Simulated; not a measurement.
## Zn₂GaO₂: single-point calculation

Zn₂GaO₂ (P6/mmm, 5 atoms in the cell), computed with DFT, PBE, plane waves, PAW, no spin polarisation.

The structure was made by a generator, so it may or may not be a known phase. Figures and captions count atoms from 1; the log counts them from 0 in places.

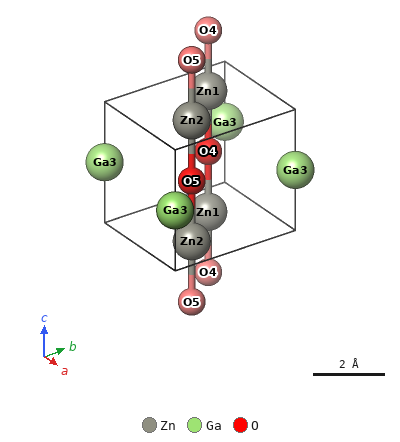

**Figure 1.** The structure (ball-and-stick view of the cell of the calculation, seen slightly off an axis; neighbours outside the cell are drawn fainter; atoms are numbered from 1 in the order of the input). An atom can appear more than once, as a periodic image.

## Input
```yaml
crystal:
  lattice:
    - [5.437207906, 0.0, 0.0]
    - [-2.718603953, 4.7087601722, 0.0]
    - [0.0, 0.0, 3.5366792943]
  atoms:
    - { symbol: Zn, position: [0.3333333333, 0.6666666667, 0.0] }
    - { symbol: Zn, position: [0.6666666667, 0.3333333333, 0.0] }
    - { symbol: Ga, position: [0.0, 0.0, 0.5] }
    - { symbol: O, position: [0.3333333333, 0.6666666667, 0.5] }
    - { symbol: O, position: [0.6666666667, 0.3333333333, 0.5] }
basis:
  ecutwfc: 420
  ecutrho_ratio: 9
kpoints:
  mp_grid: { grid: [12, 12, 10] }
hamiltonian:
  xc: pbe
scf:
  occupations: { method: gaussian, width: 0.1 }
output:
  forces: true
  eigenvalues: true
  stress: true
```

Launched with:
```bash
dft run input.yaml --threads 1 --pin off --max-ram 2560MiB --backend cpu --events-out ev --progress --plain --runs-dir out
```

## Log
```
Engine: dft, aarch64-unknown-linux-gnu
Pseudopotentials: kind: paw
Pseudopotential: Zn, paw, valence charge 12, recommended cutoff 420 eV (normal), Zn.paw
Pseudopotential: Ga, paw, valence charge 13, recommended cutoff 420 eV (normal), Ga.paw
Pseudopotential: O, paw, valence charge 6, recommended cutoff 420 eV (normal), O.paw
Functional definition: PBE
  parameter kappa = 0.804
  parameter beta = 0.06672455060314922
  exchange = pbe_x(kappa = kappa, mu = beta*pi^2/3)
  correlation = pbe_c(beta = beta)
Crystal: 5 atoms, lattice volume = 90.548 Å³
Basis set: ecut = 420 eV, 1733 PW (Γ), exchange–correlation on 120×120×72 points (8 copies of the dense FFT grid, shifted against one another)
Bands: 30, of which v1, the nominal top of the filled ones, is band 25 counted from 1 (24 counted from 0)
Symmetry: 24 space group operations
Space group: P6/mmm (ITA 191), of the structure as read, at distance tolerance 4.5e-5 Å
k-points: 114 of 1440
Non-local potential: Zn, projectors of the file, l = 0: 2, l = 1: 2, l = 2: 3, l = 3: 1
Non-local potential: Ga, projectors of the file, l = 0: 2, l = 1: 2, l = 2: 3, l = 3: 1
Non-local potential: O, projectors of the file, l = 0: 2, l = 1: 2, l = 2: 1
PAW form: soft (Blöchl's): semilocal exchange-correlation on the pseudo side does not see the compensation charge
PAW one-centre angular grid: Zn, 590 points (default); XC on 64 Gauss nodes
PAW one-centre angular grid: Ga, 590 points (default); XC on 64 Gauss nodes
PAW one-centre angular grid: O, 110 points (default); XC on 64 Gauss nodes
Initial density: superposition of atomic densities (neutral atoms: chi_scale 0, normalization atom), corrected by the library's trained network
Initial wavefunctions: pseudopotential atomic-orbital guess
Functional: x = pbe(κ = 0.804, μ = 0.2195149727645171), c = pbe(β = 0.06672455060314922)
SCF iter   1: F=—  HF=-11553.283996 eV  |F-HF|=—  |Δ(HF+E_count)|=         —  Δρ=6.99e-3  dr2=5.48e-2  ethr=1.77e-3  ⟨swp⟩=5.7  Hψ=14217  notcnv=0
preconditioner: auto → Kerker (q_TF=auto, 2.463 Å⁻¹)  [metal: Δε(μ)=0.058 eV  Ē_g=11.761 eV  σ=0.100 eV  W_gap=0.31  n_scr=26 (ndim 8)  ℏωp=27.3 eV  f_vac=0.000  D(μ)=0.86/eV (n_scr^D=0)]
SCF iter   2: F=—  HF=-11553.275965 eV  |F-HF|=—  |Δ(HF+E_count)|=   8.03e-3  Δρ=3.01e-3  dr2=1.29e-2  ethr=1.12e-4  ⟨swp⟩=1.0  Hψ=4332  notcnv=0  defer=1
SCF iter   3: F=—  HF=-11553.273857 eV  |F-HF|=—  |Δ(HF+E_count)|=   2.11e-3  Δρ=9.07e-4  dr2=1.25e-3  ethr=2.63e-5  ⟨swp⟩=2.0  Hψ=4495  notcnv=0  defer=1
SCF iter   4: F=—  HF=-11553.273921 eV  |F-HF|=—  |Δ(HF+E_count)|=   6.40e-5  Δρ=5.83e-4  dr2=2.37e-4  ethr=2.55e-6  ⟨swp⟩=2.0  Hψ=5739  notcnv=0  defer=1
SCF iter   5: F=—  HF=-11553.273748 eV  |F-HF|=—  |Δ(HF+E_count)|=   1.73e-4  Δρ=1.87e-4  dr2=2.65e-5  ethr=4.83e-7  ⟨swp⟩=2.0  Hψ=5603  notcnv=0  defer=1
SCF iter   6: F=—  HF=-11553.273824 eV  |F-HF|=—  |Δ(HF+E_count)|=   7.58e-5  Δρ=5.07e-5  dr2=2.77e-6  ethr=5.41e-8  ⟨swp⟩=2.0  Hψ=5210  notcnv=0  defer=1
SCF iter   7: F=—  HF=-11553.273824 eV  |F-HF|=—  |Δ(HF+E_count)|=   1.41e-7  Δρ=4.40e-5  dr2=1.30e-6  ethr=5.65e-9  ⟨swp⟩=2.0  Hψ=5844  notcnv=0  defer=1
SCF iter   8: F=—  HF=-11553.273824 eV  |F-HF|=—  |Δ(HF+E_count)|=   3.15e-7  Δρ=1.12e-5  dr2=1.93e-7  ethr=2.66e-9  ⟨swp⟩=2.0  Hψ=5283  notcnv=0  defer=1
SCF iter   9: F=-11553.273824 eV  HF=-11553.273824 eV  |F-HF|=3.23e-9  |Δ(HF+E_count)|=   2.80e-8  Δρ=3.35e-6  dr2=2.00e-8  ethr=2.04e-10  ⟨swp⟩=7.7  Hψ=13685  notcnv=0
SCF 1 converged in 9 iterations: F = -11553.273824 eV  dr2 = 2.00e-8
  greatest PAW one-centre occupation: 0.995 electrons in one spin orbital (limit 2), on the Ga atom at site 2 (counted from 0), in its partial waves of l = 2
```

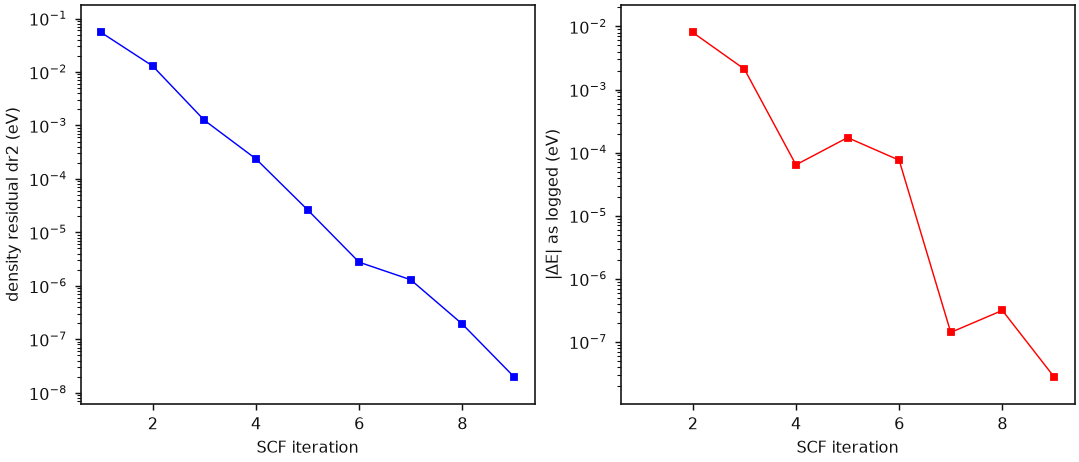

**Figure 2.** Convergence of the self-consistent field: density residual dr2 and size of the energy change against the SCF iteration. The residual falls at every step.

```
SCF converged after 9 iterations
Free energy (F): -11553.273824 eV
Harris-Foulkes:  -11553.273824 eV  (|F-HF|=3.23e-9)
Internal energy: -11553.269581 eV  (E = F + TS)
E sigma→0 (E₀):  -11553.271703 eV
Entropy (-TS):   -0.004242 eV (-0.848 meV/atom)
Fermi energy:    5.699090 eV
--- Per-component energies (eV) ---
  E_band       = -147.184539
  E_kinetic    = 718.195061
  E_local      = -6657.092627  (includes V_loc(G=0)·N_el)
  E_nonlocal   = 1743.510305
  E_hartree    = 2826.196454
  E_xc         = -487.422613
  E_vxc        = -344.612853  (∫ρ·V_xc dr)
  E_paw        = -5950.988060  (= ΣΔE_a)
  E_vpaw       = -1259.574426  (= ΣTr[D̂ρ^β])
  E_aug_tail   = 0.000104  (compensation charges beyond the density's cutoff)
  E_ewald      = -3745.668205
  E_smearing   = -0.004242  (= −TS)
  E_closure    = 0.000000  (closes the sum)
  Σ components = -11553.273824   (vs F -11553.273824, Δ=0.00e0)
--- Forces (eV/Å), atoms counted from 1 ---
  atom   1  Zn    -0.00000000     0.00000000     0.00000000
  atom   2  Zn    -0.00000000    -0.00000000     0.00000000
  atom   3  Ga     0.00000000     0.00000000     0.00000000
  atom   4  O     -0.00000000     0.00000000     0.00000000
  atom   5  O      0.00000000    -0.00000000     0.00000000
  max |Σ_I F_I| component: 1.39e-17 eV/Å
--- Stress (GPa, compression-positive) ---
        0.035984       0.000000       0.000000
        0.000000       0.035984       0.000000
        0.000000       0.000000       0.007403
  P = ⅓ Tr σ = 0.0265 GPa (0.265 kbar)
--- Band table (eV; the first three rows and the last of 114) ---
  k-point 0: bands = ["-13.2654", "-12.9413", "-9.2707", "-9.2707", "-9.2326", "-9.2191", "-9.2191", "-1.7216", "-1.6210", "-1.6210", "-1.5693", "-1.5693", "-1.4964", "-1.4964", "-1.4116", "-1.4116", "-0.6812", "0.4509", "0.4517", "0.8140", "1.6207", "1.6207", "2.5501", "2.5501", "5.8953", "7.6085", "7.6085", "10.0023", "10.0922", "10.0922"]
  k-point 1: bands = ["-13.2129", "-12.8897", "-9.2705", "-9.2705", "-9.2272", "-9.2210", "-9.2210", "-1.7925", "-1.6287", "-1.6287", "-1.5710", "-1.5710", "-1.5584", "-1.5584", "-1.4579", "-1.4579", "-1.1625", "-0.2968", "1.0070", "1.0971", "1.7727", "1.7727", "2.6656", "2.6656", "6.2992", "7.6873", "7.6873", "9.9554", "9.9554", "10.2975"]
  k-point 2: bands = ["-13.0696", "-12.7493", "-9.2699", "-9.2699", "-9.2261", "-9.2261", "-9.2131", "-2.2375", "-2.0522", "-1.7446", "-1.7446", "-1.6107", "-1.6107", "-1.6041", "-1.6041", "-1.5349", "-1.5349", "-0.7330", "1.3276", "1.4846", "2.1671", "2.1671", "2.9691", "2.9691", "7.0762", "7.9200", "7.9200", "9.1408", "9.5702", "9.5702"]
  k-point 113: bands = ["-12.4902", "-12.4902", "-9.2646", "-9.2646", "-9.2400", "-9.2400", "-9.1793", "-3.7805", "-3.7805", "-2.2111", "-1.9771", "-1.9771", "-1.8135", "-1.7122", "-1.5842", "-1.5842", "-1.4166", "0.6976", "0.6976", "1.3806", "3.4631", "3.4631", "3.9976", "4.1877", "4.2122", "8.3920", "8.3920", "9.0794", "9.0794", "9.8133"]
```

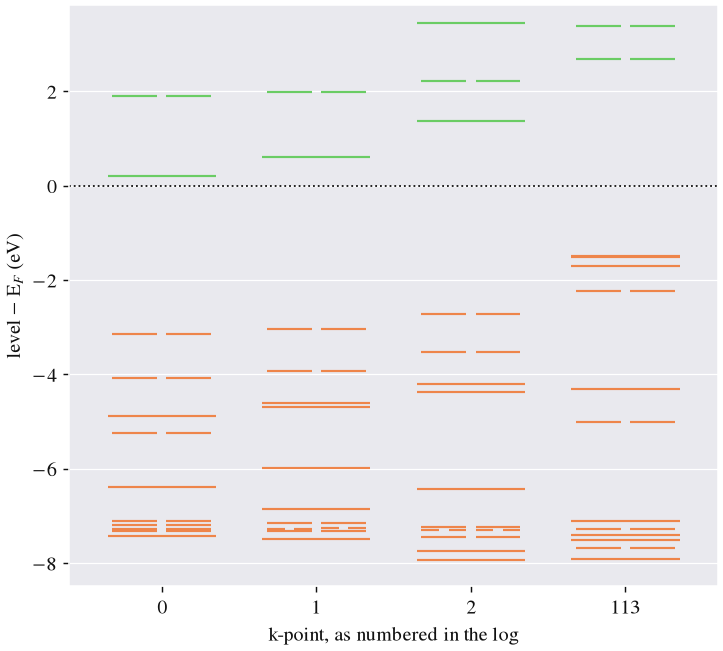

**Figure 3.** Kohn–Sham levels near the Fermi level (dotted) at the few k-points that the log prints; levels within 0.02 eV of each other stand side by side. The system is metallic on the full mesh.

## Summary

- outcome: converged
- space group (tolerance 0.01 Å): P6/mmm (191)
- electrons treated: 49
- free energy: −11553.2738 eV
- Fermi energy: 5.699 eV
- gap on the k-point mesh: none (metallic)
- pressure: 0.03 GPa
- largest force (length of the vector): under 0.001 eV/Å
- hardware: 1 thread of Arm Neoverse V1, 24 GiB of memory available, shared host
- wall time: 20 s
- peak memory: 0.61 GiB

Settings chosen away from the usual ones: basis.ecutrho_ratio set to 9. The cell holds an odd number of electrons but the run has no spin polarisation, so a band is left half filled.
